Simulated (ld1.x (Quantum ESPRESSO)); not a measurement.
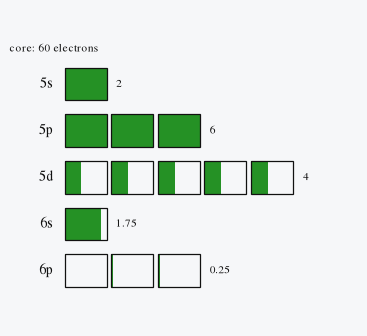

Fig. 1: The valence shells of the reference configuration: a box for each of the 2l + 1 orbitals, shaded by the share of the shell that is filled, with the electron count at the right.

W: pseudopotential generation (part 1 of 2)

System: tungsten (W, Z = 74), core [Kr] 4d10 4f14, reference valence 5s2 5p6 5d4 6s1.75 6p0.25, valence charge 14.
Method: PAW potential, PBE, non-relativistic, made with ld1.x (Quantum ESPRESSO) 7.5.

**Input**
```
 &input
   title='W', zed=74., rel=0, dft='PBE', iswitch=3,
   config='[Xe] 4f14 5d4 6s1.75 6p0.25',
   nld=3, rlderiv=2.40, eminld=-7.0, emaxld=5.0, deld=0.02
 /
 &inputp
   pseudotype=3, lpaw=.true., tm=.true., lloc=-2, rcloc=1.85,
   nlcc=.true., new_core_ps=.true., rcore=1.60,
   which_augfun='BESSEL', rmatch_augfun=0.95,
   file_pseudopw='W.UPF', file_wfcaegen='ae.wfc', file_wfcncgen='nc.wfc', file_beta='beta', file_chi='chi', file_wfcusgen='us.wfc'
 /
6
5S  1  0   2.00   0.00  1.50  1.85  0.0
6S  2  0   1.75   0.00  1.50  1.85  0.0
5P  2  1   6.00   0.00  1.80  2.20  0.0
6P  3  1   0.25   0.00  1.80  2.20  0.0
5D  3  2   4.00   0.00  1.25  1.75  0.0
5D  3  2   0.00   1.40  1.25  1.75  0.0
 &test
   configts(1)='5s2 5p6 5d4 6s1.75 6p0.25'
 /
```

**Input of the test run**
```
 &input
   title='W', zed=74., rel=0, dft='PBE', iswitch=2,
   config='[Xe] 4f14 5d4 6s1.75 6p0.25'
 /
 &test
   file_pseudo='W.UPF', nconf=8,
   configts(1)='5s2 5p6 5d4 6s1.75 6p0.25',
   configts(2)='5s2 5p6 5d4 6s2 6p0',
   configts(3)='5s2 5p6 5d4 6s1 6p0',
   configts(4)='5s2 5p6 5d4 6s0 6p0',
   configts(5)='5s2 5p6 5d4 6s0 6p1',
   configts(6)='5s2 5p6 5d5 6s1 6p0',
   configts(7)='5s2 5p6 5d3 6s0 6p0',
   configts(8)='5s2 5p6 5d4.5 6s1.5 6p0'
 /
```

Run as:
```bash
ld1.x < W.in > W.out
```

**Log**
```
     Program LD1 v.7.5
     --------------------------- All-electron run ----------------------------

     W

     atomic number is 74.00
     dft =PBE   lsd =0 sic =0 latt =0  beta=0.20 tr2=1.0E-14
     Exchange-correlation= PBE
                           (   1   4   3   4   0   0   0)
     mesh =1273 r(mesh) =  99.08072 a.u. xmin = -7.00 dx = 0.01250
     1 Ry =  13.60569312 eV

     n l     nl                  e(Ry)          e(Ha)          e(eV)
     1 0     1S 1( 2.00)     -4685.6290     -2342.8145    -63751.2301
     2 0     2S 1( 2.00)      -770.1910      -385.0955    -10478.9823
     2 1     2P 1( 6.00)      -738.2474      -369.1237    -10044.3672
     3 0     3S 1( 2.00)      -175.8709       -87.9354     -2392.8449
     3 1     3P 1( 6.00)      -161.0675       -80.5337     -2191.4349
     4 0     4S 1( 2.00)       -35.2473       -17.6237      -479.5644
     4 1     4P 1( 6.00)       -29.0618       -14.5309      -395.4060
     3 2     3D 1(10.00)      -133.4734       -66.7367     -1815.9982
     5 0     5S 1( 2.00)        -4.8047        -2.4023       -65.3712
     5 1     5P 1( 6.00)        -3.0206        -1.5103       -41.0968
     4 2     4D 1(10.00)       -17.7932        -8.8966      -242.0890
     4 3     4F 1(14.00)        -3.1045        -1.5522       -42.2388
     5 2     5D 1( 4.00)        -0.4493        -0.2247        -6.1136
     6 0     6S 1( 1.75)        -0.3648        -0.1824        -4.9639
     6 1     6P 1( 0.25)        -0.1219        -0.0610        -1.6586

     final scf error:  9.0E-15 reached in  33 iterations

     Etot =  -30582.286090 Ry,  -15291.143045 Ha, -416093.199540 eV

     Ekin =   30574.291741 Ry,   15287.145871 Ha,  415984.430882 eV
     Encl =  -72825.345219 Ry,  -36412.672609 Ha, -990839.298620 eV
     Eh   =   12282.004032 Ry,    6141.002016 Ha,  167105.177789 eV
     Exc  =    -613.236644 Ry,    -306.618322 Ha,   -8343.509591 eV

     normalization and overlap integrals

     s(1S/1S) =  1.000000  <r> =   0.0205  <r2> =    0.0006  r(max) =   0.0135
     s(2S/2S) =  1.000000  <r> =   0.0865  <r2> =    0.0088  r(max) =   0.0740
     s(2P/2P) =  1.000000  <r> =   0.0732  <r2> =    0.0065  r(max) =   0.0576
     s(3S/3S) =  1.000000  <r> =   0.2197  <r2> =    0.0550  r(max) =   0.2036
     s(3P/3P) =  1.000000  <r> =   0.2097  <r2> =    0.0508  r(max) =   0.1913
     s(4S/4S) =  1.000000  <r> =   0.4899  <r2> =    0.2705  r(max) =   0.4588
     s(4P/4P) =  1.000000  <r> =   0.4970  <r2> =    0.2806  r(max) =   0.4588
     s(3D/3D) =  1.000000  <r> =   0.1839  <r2> =    0.0395  r(max) =   0.1508
     s(5S/5S) =  1.000000  <r> =   1.1697  <r2> =    1.5371  r(max) =   1.0470
     s(5P/5P) =  1.000000  <r> =   1.2959  <r2> =    1.9040  r(max) =   1.1286
     s(4D/4D) =  1.000000  <r> =   0.5137  <r2> =    0.3054  r(max) =   0.4531
     s(4F/4F) =  1.000000  <r> =   0.5889  <r2> =    0.4319  r(max) =   0.4204
     s(5D/5D) =  1.000000  <r> =   1.9689  <r2> =    4.6937  r(max) =   1.4673
     s(6S/6S) =  1.000000  <r> =   3.5068  <r2> =   14.0451  r(max) =   2.9548
     s(6P/6P) =  1.000000  <r> =   4.8794  <r2> =   27.8854  r(max) =   3.8418

     ------------------------ End of All-electron run ------------------------

     --------------------- Generating PAW atomic setup --------------------

      Generating local potential from pseudized AE potential:
      Matching radius rcloc =   1.8500
      Enforcing V''(0)=0 (lloc=-2)

      Local pseudo, rcloc= 1.861 Estimated cut-off energy=     9.32 Ry

      Computing core charge for nlcc:

       r > 1.60 : true rho core
      Core charge pseudized with two Bessel functions
      Integrated core pseudo-charge :   2.97
      Wfc-us  5S rcutus= 1.861  Estimated cut-off energy=    15.94 Ry
      Wfc-us  6S rcutus= 1.861  Estimated cut-off energy=    31.97 Ry
      Wfc-us  5P rcutus= 2.217  Estimated cut-off energy=    17.68 Ry
      Wfc-us  6P rcutus= 2.217  Estimated cut-off energy=    32.99 Ry
      Wfc-us  5D rcutus= 1.770  Estimated cut-off energy=    36.16 Ry
      Wfc-us  5D rcutus= 1.770  Estimated cut-off energy=    42.95 Ry

     Required augmentation: BESSEL   radius:    0.950000
     Suggested rho cutoff for augmentation: 107.89 Ry

     Estimated PAW energy = -722.484511 Ryd

     The PAW screened D coefficients
     1.90550     1.12825     0.00000     0.00000     0.00000     0.00000
     1.12825     0.35628     0.00000     0.00000     0.00000     0.00000
     0.00000     0.00000    -1.68878     0.08843     0.00000     0.00000
     0.00000     0.00000     0.08843    -0.26260     0.00000     0.00000
     0.00000     0.00000     0.00000     0.00000    -0.67249    -0.57488
     0.00000     0.00000     0.00000     0.00000    -0.57488    -0.48279

     The PAW descreened D coefficients (US)
    -2.46040    -1.30965     0.00000     0.00000     0.00000     0.00000
    -1.30965    -0.87914     0.00000     0.00000     0.00000     0.00000
     0.00000     0.00000     1.23262    -1.34920     0.00000     0.00000
     0.00000     0.00000    -1.34920    -1.67840     0.00000     0.00000
     0.00000     0.00000     0.00000     0.00000    -0.62919    -0.48301
     0.00000     0.00000     0.00000     0.00000    -0.48301    -0.36156

     ------------------- End of pseudopotential generation -------------------

     --------------------------- All-electron run ----------------------------

     W

     atomic number is 74.00
     dft = SLA  PW   PBX  PBC   lsd =0 sic =0 latt =0  beta=0.20 tr2=1.0E-14
     Exchange-correlation=  SLA  PW   PBX  PBC
                           (   1   4   3   4   0   0   0)
     mesh =1273 r(mesh) =  99.08072 a.u. xmin = -7.00 dx = 0.01250
     1 Ry =  13.60569312 eV

     n l     nl                  e(Ry)          e(Ha)          e(eV)
     1 0     1S 1( 2.00)     -4685.6290     -2342.8145    -63751.2301
     2 0     2S 1( 2.00)      -770.1910      -385.0955    -10478.9823
     2 1     2P 1( 6.00)      -738.2474      -369.1237    -10044.3672
     3 0     3S 1( 2.00)      -175.8709       -87.9354     -2392.8449
     3 1     3P 1( 6.00)      -161.0675       -80.5337     -2191.4349
     4 0     4S 1( 2.00)       -35.2473       -17.6237      -479.5644
     4 1     4P 1( 6.00)       -29.0618       -14.5309      -395.4060
     3 2     3D 1(10.00)      -133.4734       -66.7367     -1815.9982
     5 0     5S 1( 2.00)        -4.8047        -2.4023       -65.3712
     5 1     5P 1( 6.00)        -3.0206        -1.5103       -41.0968
     4 2     4D 1(10.00)       -17.7932        -8.8966      -242.0890
     4 3     4F 1(14.00)        -3.1045        -1.5522       -42.2388
     5 2     5D 1( 4.00)        -0.4493        -0.2247        -6.1136
     6 0     6S 1( 1.75)        -0.3648        -0.1824        -4.9639
     6 1     6P 1( 0.25)        -0.1219        -0.0610        -1.6586

     final scf error:  9.0E-15 reached in  33 iterations

     Etot =  -30582.286090 Ry,  -15291.143045 Ha, -416093.199540 eV

     Ekin =   30574.291741 Ry,   15287.145871 Ha,  415984.430882 eV
     Encl =  -72825.345219 Ry,  -36412.672609 Ha, -990839.298620 eV
     Eh   =   12282.004032 Ry,    6141.002016 Ha,  167105.177789 eV
     Exc  =    -613.236644 Ry,    -306.618322 Ha,   -8343.509591 eV

     normalization and overlap integrals

     s(1S/1S) =  1.000000  <r> =   0.0205  <r2> =    0.0006  r(max) =   0.0135
     s(2S/2S) =  1.000000  <r> =   0.0865  <r2> =    0.0088  r(max) =   0.0740
     s(2P/2P) =  1.000000  <r> =   0.0732  <r2> =    0.0065  r(max) =   0.0576
     s(3S/3S) =  1.000000  <r> =   0.2197  <r2> =    0.0550  r(max) =   0.2036
     s(3P/3P) =  1.000000  <r> =   0.2097  <r2> =    0.0508  r(max) =   0.1913
     s(4S/4S) =  1.000000  <r> =   0.4899  <r2> =    0.2705  r(max) =   0.4588
     s(4P/4P) =  1.000000  <r> =   0.4970  <r2> =    0.2806  r(max) =   0.4588
     s(3D/3D) =  1.000000  <r> =   0.1839  <r2> =    0.0395  r(max) =   0.1508
     s(5S/5S) =  1.000000  <r> =   1.1697  <r2> =    1.5371  r(max) =   1.0470
     s(5P/5P) =  1.000000  <r> =   1.2959  <r2> =    1.9040  r(max) =   1.1286
     s(4D/4D) =  1.000000  <r> =   0.5137  <r2> =    0.3054  r(max) =   0.4531
     s(4F/4F) =  1.000000  <r> =   0.5889  <r2> =    0.4319  r(max) =   0.4204
     s(5D/5D) =  1.000000  <r> =   1.9689  <r2> =    4.6937  r(max) =   1.4673
     s(6S/6S) =  1.000000  <r> =   3.5068  <r2> =   14.0451  r(max) =   2.9548
     s(6P/6P) =  1.000000  <r> =   4.8794  <r2> =   27.8854  r(max) =   3.8418

     ------------------------ End of All-electron run ------------------------

     Computing logarithmic derivative in   2.40417
     Computing logarithmic derivative in   2.40417
     Computing the partial wave expansion
     R is outside the sphere for l=    0 j= 0.00
     R is outside the sphere for l=    0 j= 0.00
     R is outside the sphere for l=    1 j= 0.00
     R is outside the sphere for l=    1 j= 0.00
     R is outside the sphere for l=    2 j= 0.00
     R is outside the sphere for l=    2 j= 0.00

     ---------------------- Testing the pseudopotential ----------------------

     W

     atomic number is 74.00   valence charge is 14.00
     dft = SLA  PW   PBX  PBC   lsd =0 sic =0 latt =0  beta=0.20 tr2=1.0E-14
     mesh =1273 r(mesh) =  99.08072 xmin = -7.00 dx = 0.01250

     n l     nl             e AE (Ry)        e PS (Ry)    De AE-PS (Ry)
     1 0     5S   1( 2.00)       -4.80469       -4.80469       -0.00000
     2 1     5P   1( 6.00)       -3.02056       -3.02056       -0.00000
     3 2     5D   1( 4.00)       -0.44934       -0.44934        0.00000
     2 0     6S   1( 1.75)       -0.36484       -0.36484        0.00000
     3 1     6P   1( 0.25)       -0.12191       -0.12191        0.00000

     eps = 1.1E-15  iter =  3

     Etot =  -30582.286090 Ry,  -15291.143045 Ha, -416093.199540 eV
     Etotps =  -722.484511 Ry,    -361.242255 Ha,   -9829.902537 eV

     Ekin =     232.074919 Ry,     116.037459 Ha,    3157.540126 eV
     Encl =    -445.514710 Ry,    -222.757355 Ha,   -6061.536423 eV
     Ehrt =     104.191925 Ry,      52.095962 Ha,    1417.603352 eV
     Ecxc =    -613.236644 Ry,    -306.618322 Ha,   -8343.509592 eV
     (Ecc =      -3.440182 Ry,      -1.720091 Ha,     -46.806066 eV)

     ---------------------- End of pseudopotential test ----------------------
```

**Output of the test run (extracts)**
```
     ---------------------- Testing the pseudopotential ----------------------

     W

     atomic number is 74.00   valence charge is 14.00
     dft =SLA  PW   PBX  PBC   lsd =0 sic =0 latt =0  beta=0.20 tr2=1.0E-14
     mesh =1273 r(mesh) =  99.08072 xmin = -7.00 dx = 0.01250

     n l     nl             e AE (Ry)        e PS (Ry)    De AE-PS (Ry)
     1 0     5S   1( 2.00)       -4.80469       -4.80469        0.00000
     2 1     5P   1( 6.00)       -3.02056       -3.02056       -0.00000
     3 2     5D   1( 4.00)       -0.44934       -0.44934        0.00000
     2 0     6S   1( 1.75)       -0.36484       -0.36484        0.00000
     3 1     6P   1( 0.25)       -0.12191       -0.12191        0.00000

     eps = 1.3E-15  iter =  3

     Etot =  -30582.286091 Ry,  -15291.143045 Ha, -416093.199548 eV
     Etotps =  -722.484511 Ry,    -361.242255 Ha,   -9829.902541 eV

     Ekin =     232.074919 Ry,     116.037459 Ha,    3157.540128 eV
     Encl =    -445.514710 Ry,    -222.757355 Ha,   -6061.536430 eV
     Ehrt =     104.191925 Ry,      52.095962 Ha,    1417.603354 eV
     Ecxc =    -613.236644 Ry,    -306.618322 Ha,   -8343.509592 eV
     (Ecc =      -3.440182 Ry,      -1.720091 Ha,     -46.806066 eV)

     ---------------------- End of pseudopotential test ----------------------

     ---------------------- Testing the pseudopotential ----------------------

     W

     atomic number is 74.00   valence charge is 14.00
     dft =SLA  PW   PBX  PBC   lsd =0 sic =0 latt =0  beta=0.20 tr2=1.0E-14
     mesh =1273 r(mesh) =  99.08072 xmin = -7.00 dx = 0.01250

     n l     nl             e AE (Ry)        e PS (Ry)    De AE-PS (Ry)
     1 0     5S   1( 2.00)       -4.77989       -4.78021        0.00032
     2 1     5P   1( 6.00)       -2.99574       -2.99637        0.00062
     3 2     5D   1( 4.00)       -0.42665       -0.42675        0.00011
     2 0     6S   1( 2.00)       -0.34935       -0.34932       -0.00002
     3 1     6P   1( 0.00)       -0.10941       -0.10931       -0.00010

     eps = 2.4E-15  iter = 10

     Etot =  -30582.346432 Ry,  -15291.173216 Ha, -416094.020529 eV
     Etotps =  -722.544866 Ry,    -361.272433 Ha,   -9830.723718 eV
     dEtot_ae =      -0.060341 Ry
     dEtot_ps =      -0.060355 Ry,   Delta E=       0.000014 Ry

     Ekin =     232.052350 Ry,     116.026175 Ha,    3157.233060 eV
     Encl =    -445.853488 Ry,    -222.926744 Ha,   -6066.145732 eV
     Ehrt =     104.515345 Ry,      52.257673 Ha,    1422.003712 eV
     Ecxc =    -613.259073 Ry,    -306.629537 Ha,   -8343.814757 eV
     (Ecc =      -3.440182 Ry,      -1.720091 Ha,     -46.806066 eV)

     ---------------------- End of pseudopotential test ----------------------

     ---------------------- Testing the pseudopotential ----------------------

     W

     atomic number is 74.00   valence charge is 14.00
     dft =SLA  PW   PBX  PBC   lsd =0 sic =0 latt =0  beta=0.20 tr2=1.0E-14
     mesh =1273 r(mesh) =  99.08072 xmin = -7.00 dx = 0.01250

     n l     nl             e AE (Ry)        e PS (Ry)    De AE-PS (Ry)
     1 0     5S   1( 2.00)       -5.30076       -5.30130        0.00055
     2 1     5P   1( 6.00)       -3.51729       -3.51853        0.00124
     3 2     5D   1( 4.00)       -0.93468       -0.93486        0.00017
     2 0     6S   1( 1.00)       -0.78463       -0.78455       -0.00008
     3 1     6P   1( 0.00)       -0.48902       -0.48860       -0.00042

     eps = 1.6E-15  iter = 10

     Etot =  -30581.783626 Ry,  -15290.891813 Ha, -416086.363169 eV
     Etotps =  -721.982112 Ry,    -360.991056 Ha,   -9823.067059 eV
     dEtot_ae =       0.502465 Ry
     dEtot_ps =       0.502399 Ry,   Delta E=       0.000066 Ry

     Ekin =     231.388817 Ry,     115.694409 Ha,    3148.205242 eV
     Encl =    -438.010786 Ry,    -219.005393 Ha,   -5959.440334 eV
     Ehrt =      97.556844 Ry,      48.778422 Ha,    1327.328476 eV
     Ecxc =    -612.916988 Ry,    -306.458494 Ha,   -8339.160442 eV
     (Ecc =      -3.440182 Ry,      -1.720091 Ha,     -46.806066 eV)

     ---------------------- End of pseudopotential test ----------------------

     ---------------------- Testing the pseudopotential ----------------------

     W

     atomic number is 74.00   valence charge is 14.00
     dft =SLA  PW   PBX  PBC   lsd =0 sic =0 latt =0  beta=0.20 tr2=1.0E-14
     mesh =1273 r(mesh) =  99.08072 xmin = -7.00 dx = 0.01250

     n l     nl             e AE (Ry)        e PS (Ry)    De AE-PS (Ry)
     1 0     5S   1( 2.00)       -5.89806       -5.89926        0.00119
     2 1     5P   1( 6.00)       -4.11381       -4.11612        0.00231
     3 2     5D   1( 4.00)       -1.50812       -1.50849        0.00037
     2 0     6S   1( 0.00)       -1.26430       -1.26413       -0.00017
     3 1     6P   1( 0.00)       -0.91786       -0.91680       -0.00106

     eps = 2.0E-15  iter = 11

     Etot =  -30580.762550 Ry,  -15290.381275 Ha, -416072.470719 eV
     Etotps =  -720.961162 Ry,    -360.480581 Ha,   -9809.176323 eV
     dEtot_ae =       1.523541 Ry
     dEtot_ps =       1.523349 Ry,   Delta E=       0.000192 Ry

     Ekin =     230.146692 Ry,     115.073346 Ha,    3131.305262 eV
     Encl =    -428.705715 Ry,    -214.352857 Ha,   -5832.838397 eV
     Ehrt =      90.143258 Ry,      45.071629 Ha,    1226.461507 eV
     Ecxc =    -612.545397 Ry,    -306.272698 Ha,   -8334.104694 eV
     (Ecc =      -3.440182 Ry,      -1.720091 Ha,     -46.806066 eV)

     ---------------------- End of pseudopotential test ----------------------

     ---------------------- Testing the pseudopotential ----------------------

     W

     atomic number is 74.00   valence charge is 14.00
     dft =SLA  PW   PBX  PBC   lsd =0 sic =0 latt =0  beta=0.20 tr2=1.0E-14
     mesh =1273 r(mesh) =  99.08072 xmin = -7.00 dx = 0.01250

     n l     nl             e AE (Ry)        e PS (Ry)    De AE-PS (Ry)
     1 0     5S   1( 2.00)       -5.38566       -5.38292       -0.00275
     2 1     5P   1( 6.00)       -3.60164       -3.59719       -0.00445
     3 2     5D   1( 4.00)       -1.00935       -1.00794       -0.00141
     2 0     6S   1( 0.00)       -0.83404       -0.83385       -0.00018
     3 1     6P   1( 1.00)       -0.53206       -0.53287        0.00082

     eps = 4.2E-15  iter = 19

     Etot =  -30581.484852 Ry,  -15290.742426 Ha, -416082.298143 eV
     Etotps =  -721.683569 Ry,    -360.841785 Ha,   -9819.005178 eV
     dEtot_ae =       0.801239 Ry
     dEtot_ps =       0.800941 Ry,   Delta E=       0.000297 Ry

     Ekin =     231.708118 Ry,     115.854059 Ha,    3152.549551 eV
     Encl =    -437.092966 Ry,    -218.546483 Ha,   -5946.952764 eV
     Ehrt =      96.554129 Ry,      48.277064 Ha,    1313.685845 eV
     Ecxc =    -612.852850 Ry,    -306.426425 Ha,   -8338.287810 eV
     (Ecc =      -3.440182 Ry,      -1.720091 Ha,     -46.806066 eV)

     ---------------------- End of pseudopotential test ----------------------

     ---------------------- Testing the pseudopotential ----------------------

     W

     atomic number is 74.00   valence charge is 14.00
     dft =SLA  PW   PBX  PBC   lsd =0 sic =0 latt =0  beta=0.20 tr2=1.0E-14
     mesh =1273 r(mesh) =  99.08072 xmin = -7.00 dx = 0.01250

     n l     nl             e AE (Ry)        e PS (Ry)    De AE-PS (Ry)
     1 0     5S   1( 2.00)       -4.58517       -4.58500       -0.00018
     2 1     5P   1( 6.00)       -2.81034       -2.81194        0.00159
     3 2     5D   1( 5.00)       -0.29237       -0.29238        0.00001
     2 0     6S   1( 1.00)       -0.29116       -0.29111       -0.00005
     3 1     6P   1( 0.00)       -0.07906       -0.07877       -0.00029

     eps = 4.9E-15  iter = 16

     Etot =  -30582.384358 Ry,  -15291.192179 Ha, -416094.536540 eV
     Etotps =  -722.582922 Ry,    -361.291461 Ha,   -9831.241493 eV
     dEtot_ae =      -0.098267 Ry
     dEtot_ps =      -0.098411 Ry,   Delta E=       0.000144 Ry

     Ekin =     231.933856 Ry,     115.966928 Ha,    3155.620871 eV
     Encl =    -447.786766 Ry,    -223.893383 Ha,   -6092.449327 eV
     Ehrt =     106.792707 Ry,      53.396354 Ha,    1452.988806 eV
     Ecxc =    -613.522719 Ry,    -306.761360 Ha,   -8347.401843 eV
     (Ecc =      -3.440182 Ry,      -1.720091 Ha,     -46.806066 eV)

     ---------------------- End of pseudopotential test ----------------------
```

(Continued in part 2.) Outcome of the run: generated.

Timing: the run behind this took 1.6 s on one thread (processor not recorded).
